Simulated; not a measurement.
# States layer by layer in Au(211)

The density of states of Au(211), projected onto the atoms of each layer (PBE, 20 × 10 k-points in the plane). Symbols along the top name the layers, the dashed line is the Fermi level. The brightest or darkest 1 % of values share one colour.

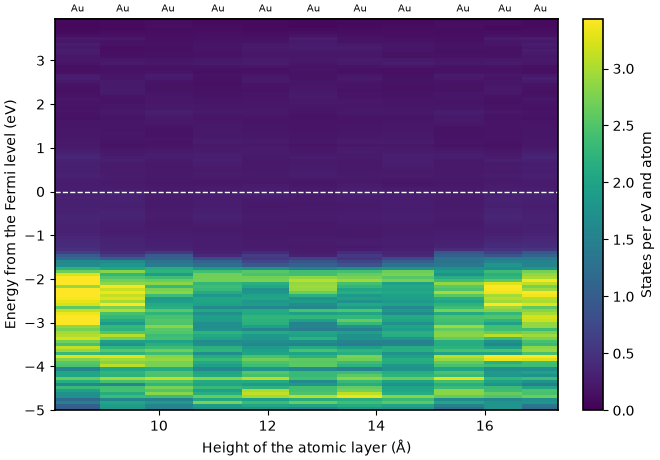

Within 1 eV of the Fermi level the lowest layer holds 0.31 states per eV and atom, the topmost 0.29 and the middle one 0.23. Near the lower face the layers keep the bulk's spacing, near the upper one they are relaxed. Spin–orbit coupling is left out.

Unless a measurement is named, the values are calculated.

The run (SCF and DOS, PBE, Au, 11 atoms, k-mesh 20×10×1, cutoff 420 eV) took 3.5 min on 4 threads of Arm Neoverse V1, shared host.
